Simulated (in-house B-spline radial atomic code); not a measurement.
Computed with an in-house B-spline radial code: non-relativistic BHandHLYP, spin-polarised, spherical fractional occupations, point nucleus, basis-set limit. The occupation of the 7p shell is varied from Mc³⁺ ([Rn] 5f14 6d10 7s2) to Mc²⁺ ([Rn] 5f14 6d10 7s2 7p1 (high spin)), with spherical fractional occupations. Wanted, and plotted below: the total energy less the straight line between the end points, and the eigenvalue of 7p↑ (the dashed line is minus the energy to take the whole electron out).

The curve is convex (below the straight line), with the largest deviation among the points computed, −0.74 eV, at 0.5. The end points differ by 20.3 eV, the energy to take the electron out. The eigenvalue, which is the slope of the energy (Janak's theorem), moves from −23.1 eV at 0.02 to −17.4 eV at 1; for a straight line it would stay constant, and a parabola would sag by an eighth of this change, scaled to a whole electron, 0.74 eV. Convexity is the mark of the delocalisation error, which puts fractional charges too low; for p, d and f shells the spherical spreading of the fraction adds to it. Exact exchange at spherical fractional occupations leaves self-interaction in partly filled shells, which adds to the curvature.

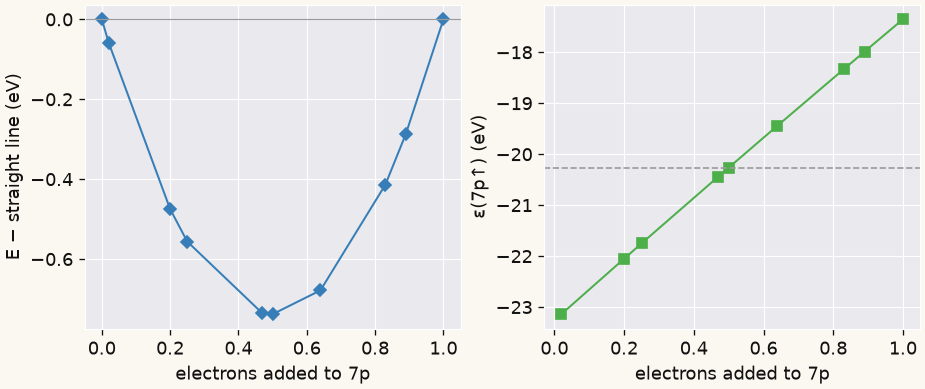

Run times: 10 timed runs behind this took 0.26 to 0.37 s of wall time each (median 0.27 s), on one thread (processor not recorded).
